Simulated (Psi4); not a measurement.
# BSiN2H5 (SMILES N[SiH]1BN1) at r2SCAN/cc-pVDZ

What is the energy change on altering one bond length of BSiN2H5 at r2SCAN/cc-pVDZ? 

The calculation is run with Psi4 1.11.

1 further run of the same task is left out (set aside as unsound or not needed). Runs told in other sessions of the task aren't counted.

### 1 The system as given

BSiN2H5 has 9 atoms, charge 0, and is taken as a singlet. SMILES: `N[SiH]1BN1`. The shape is that of a PBE0-D4/def2-TZVP optimisation. This is one conformer, not always the lowest.

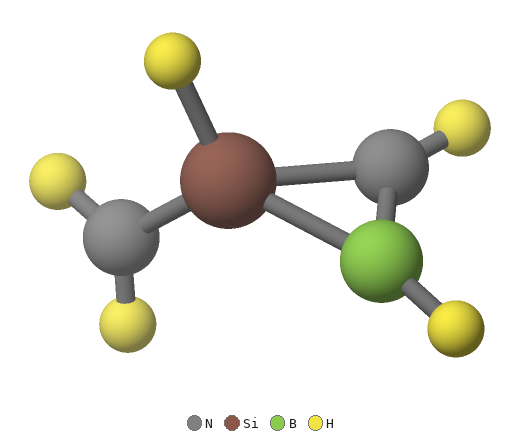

The structure, seen from a chosen angle (nitrogen grey, silicon brown, boron green, hydrogen yellow).

### 2 Energy and forces at r2SCAN/cc-pVDZ

job.dat reads:

```
memory 2200 MB

molecule molecule1 {
  0 1
  N
  Si 1 1.70207
  B 2 1.914206 1 127.23337
  N 3 1.389339 2 61.77956 1 99.73395
  H 1 1.00553 2 122.55607 4 -107.4643
  H 1 1.005143 5 112.85974 2 -166.95653
  H 2 1.482017 1 105.47236 6 -170.86196
  H 3 1.190185 4 134.38438 2 178.29311
  H 4 1.010714 3 135.16131 8 -0.87641
  units angstrom
  symmetry c1
  no_reorient
  no_com
}

set basis cc-pVDZ
set puream true
set e_convergence 1e-09
set d_convergence 1e-08
set scf_type pk
set dft_radial_points 99
set dft_spherical_points 590

e, wfn = gradient("r2scan", return_wfn=True)
print_variables()
```

Launch:

```sh
psi4 -i job.dat -o job.out -n 1
```

job.out:

```text
[...]
  Running in c1 symmetry.
[...]
  Nuclear repulsion =  149.962672959193355
[...]
  Multiplicity = 1
[...]
  Nalpha       = 19
  Nbeta        = 19
[...]
    Number of basis functions: 85
[...]
   @RKS iter   1:  -426.27677497694629    7.21152e-02   1.21353e-02 DIIS/ADIIS
[...]
   @RKS iter  12:  -426.77173591665570   -1.00044e-11   7.28834e-09 DIIS
[...]
    Orbital Energies [Eh]
    ---------------------
    Doubly Occupied:
       1A    -65.848589     2A    -14.163847     3A    -14.151801
       4A     -6.626458     5A     -5.212303     6A     -3.556293
       7A     -3.554094     8A     -3.552295     9A     -0.830845
      10A     -0.807727    11A     -0.542008    12A     -0.465863
      13A     -0.451570    14A     -0.396316    15A     -0.350115
      16A     -0.308970    17A     -0.271534    18A     -0.244734
      19A     -0.200624
[...]
  @RKS Final Energy:  -426.77173591665570
   => Energetics <=
    Nuclear Repulsion Energy =            149.9626729591933554
    One-Electron Energy =                -884.1972053396285673
    Two-Electron Energy =                 348.1307374503621759
    DFT Exchange-Correlation Energy =     -40.6679409865826500
    Empirical Dispersion Energy =           0.0000000000000000
    VV10 Nonlocal Energy =                  0.0000000000000000
    Total Energy =                       -426.7717359166557003
[...]
 Multipole Moments:
 ------------------------------------------------------------------------------------
     Multipole            Electronic (a.u.)      Nuclear  (a.u.)        Total (a.u.)
 ------------------------------------------------------------------------------------
 L = 1.  Multiply by 2.5417464519 to convert [e a0] to [Debye]
 Dipole X            :         -0.1770786            0.8197576            0.6426790
 Dipole Y            :         -0.9910855            1.1019657            0.1108802
 Dipole Z            :          1.5701036           -2.1668282           -0.5967246
 Magnitude           :                                                    0.8839745
[...]
  -Total Gradient:
     Atom            X                  Y                   Z
    ------   -----------------  -----------------  -----------------
       1        0.002388795848    -0.000623719406     0.005335669833
       2        0.012158130641    -0.008188065904    -0.001224193392
       3        0.001630313504     0.002923589737    -0.001919199125
       4       -0.007678451065     0.004077893663    -0.004808612453
       5       -0.002667601528    -0.005676030867     0.004678767720
       6        0.000176782184     0.006148835662     0.004700491856
       7        0.000355987382    -0.004385089244    -0.001144653071
       8        0.001437497747     0.003736412154    -0.002457777768
       9       -0.007987389198     0.002076342467    -0.003139226781
[...]
```

Run time: 55 s. Hardware: 1 thread of Intel Xeon Platinum 8488C (Sapphire Rapids), shared host; peak memory 1.3 GiB.

### 3 The distorted shape, same level

bh5n2si.xyz reads:

```xyz
9
BH5N2Si
N     -1.086148     2.294396     0.062051
Si     0.258900     0.175500     0.530500
B     -0.233900    -1.625800     0.110200
N      0.650500    -0.971600    -0.738400
H     -0.669648     3.209596     0.056751
H     -2.010148     2.283596    -0.333449
H      1.441200     0.620900     1.305200
H     -0.741300    -2.702400     0.114400
H      1.134000    -1.211600    -1.592900
```

run.py reads:

```python
import psi4

psi4.set_memory('2200 MB')
psi4.set_num_threads(1)
psi4.set_output_file('run.log', False)

with open('bh5n2si.xyz') as f:
    atoms = ''.join(f.readlines()[2:])
mol = psi4.geometry('0 1\n' + atoms + 'symmetry c1')

psi4.set_options({
    'reference': 'rks',
    'puream': True,
    'e_convergence': 1e-09,
    'd_convergence': 1e-08,
    'scf_type': 'pk',
    'dft_radial_points': 99,
    'dft_spherical_points': 590,
})

E = psi4.gradient("r2scan/cc-pVDZ")
print('gradient / Eh bohr^-1')
print(E.np.round(6))
for k, v in sorted(psi4.core.scalar_variables().items()):
    print(f'{k:45s} {v:18.10f}')
```

Launch:

```sh
python run.py
```

run.log:

```text
[...]
  Running in c1 symmetry.
[...]
  Nuclear repulsion =  134.061429513028173
[...]
  Multiplicity = 1
[...]
  Nalpha       = 19
  Nbeta        = 19
[...]
    Number of basis functions: 85
[...]
   @RKS iter   1:  -426.07822825081246   -1.17113e-01   1.27832e-02 ADIIS/DIIS
[...]
   @RKS iter  14:  -426.65682771172737   -9.09495e-13   1.35836e-09 DIIS
[...]
    Orbital Energies [Eh]
    ---------------------
    Doubly Occupied:
       1A    -65.901018     2A    -14.202525     3A    -14.113639
       4A     -6.665939     5A     -5.259092     6A     -3.603517
       7A     -3.601841     8A     -3.598197     9A     -0.862927
      10A     -0.720038    11A     -0.573705    12A     -0.459304
      13A     -0.410562    14A     -0.385684    15A     -0.344615
      16A     -0.322061    17A     -0.266045    18A     -0.244547
      19A     -0.145817
[...]
  @RKS Final Energy:  -426.65682771172737
   => Energetics <=
    Nuclear Repulsion Energy =            134.0614295130281732
    One-Electron Energy =                -851.9877323010758801
    Two-Electron Energy =                 331.7577662861434078
    DFT Exchange-Correlation Energy =     -40.4882912098230889
    Empirical Dispersion Energy =           0.0000000000000000
    VV10 Nonlocal Energy =                  0.0000000000000000
    Total Energy =                       -426.6568277117273738
[...]
 Multipole Moments:
 ------------------------------------------------------------------------------------
     Multipole            Electronic (a.u.)      Nuclear  (a.u.)        Total (a.u.)
 ------------------------------------------------------------------------------------
 L = 1.  Multiply by 2.5417464519 to convert [e a0] to [Debye]
 Dipole X            :          1.1264987           -0.4440953            0.6824034
 Dipole Y            :         -3.8314323            3.2094405           -0.6219917
 Dipole Z            :          0.3174883           -0.8325526           -0.5150643
 Magnitude           :                                                    1.0572792
[...]
  -Total Gradient:
     Atom            X                  Y                   Z
    ------   -----------------  -----------------  -----------------
       1       -0.034760774282     0.059017906647    -0.029402093517
       2        0.040939161438    -0.066180692861     0.007082363767
       3        0.005599171340     0.006182556425     0.004374854570
       4       -0.000861967093    -0.000171528319     0.002531640552
       5       -0.012850530187    -0.004153818896     0.003683023536
       6        0.006124897515     0.009333091788     0.008350218455
       7       -0.001620166842    -0.007976656166    -0.000439205838
       8        0.002153582503     0.001858146054    -0.002203282447
       9       -0.004570078091     0.001781266270     0.006375421762
[...]
```

Standard output:

```text
gradient / Eh bohr^-1
[[-0.034761  0.059018 -0.029402]
 [ 0.040939 -0.066181  0.007082]
 [ 0.005599  0.006183  0.004375]
 [-0.000862 -0.000172  0.002532]
 [-0.012851 -0.004154  0.003683]
 [ 0.006125  0.009333  0.00835 ]
 [-0.00162  -0.007977 -0.000439]
 [ 0.002154  0.001858 -0.002203]
 [-0.00457   0.001781  0.006375]]
CURRENT ENERGY                                   -426.6568277117
CURRENT REFERENCE ENERGY                         -426.6568277117
DD SOLVATION ENERGY                                 0.0000000000
DFT FUNCTIONAL TOTAL ENERGY                      -426.6568277117
DFT TOTAL ENERGY                                 -426.6568277117
DFT VV10 ENERGY                                     0.0000000000
DFT XC ENERGY                                     -40.4882912098
GRID ELECTRONS ALPHA                               19.0000000012
GRID ELECTRONS BETA                                19.0000000012
GRID ELECTRONS TOTAL                               38.0000000025
NUCLEAR REPULSION ENERGY                          134.0614295130
ONE-ELECTRON ENERGY                              -851.9877323011
PCM POLARIZATION ENERGY                             0.0000000000
PE ENERGY                                           0.0000000000
SCF ITERATION ENERGY                             -426.6568277117
SCF ITERATIONS                                     14.0000000000
SCF TOTAL ENERGY                                 -426.6568277117
TWO-ELECTRON ENERGY                               331.7577662861
XC GRID RADIAL POINTS                              99.0000000000
XC GRID SPHERICAL POINTS                          590.0000000000
XC GRID TOTAL POINTS                           500445.0000000000
```

It took 57 s on 1 thread of Intel Xeon Platinum 8488C (Sapphire Rapids), shared host; peak memory 1.3 GiB.

### 4 Results

At r2SCAN/cc-pVDZ:

| quantity | value |
| --- | --- |
| first shape: total energy | -426.77174 Eh |
| first shape: dipole moment | 2.25 D |
| first shape: HOMO energy | -5.46 eV |
| first shape: LUMO energy | -0.54 eV |
| first shape: HOMO–LUMO gap | 4.92 eV |
| first shape: largest force on an atom | 0.756 eV/Å |
| distorted shape: total energy | -426.65683 Eh |
| distorted shape: dipole moment | 2.69 D |
| distorted shape: HOMO energy | -3.97 eV |
| distorted shape: LUMO energy | -2.25 eV |
| distorted shape: HOMO–LUMO gap | 1.72 eV |
| distorted shape: largest force on an atom | 4.018 eV/Å |
| energy change with the N1–Si2 bond stretched from 1.702 to 2.553 Å | 3.127 eV |

With the N1–Si2 bond stretched from 1.702 to 2.553 Å the energy rises by 3.13 eV (302 kJ/mol). The first shape isn't relaxed at this level, so the change isn't measured from a minimum. The largest force (first shape) is 0.76 eV/Å: the shape isn't a stationary point for this species at this level.
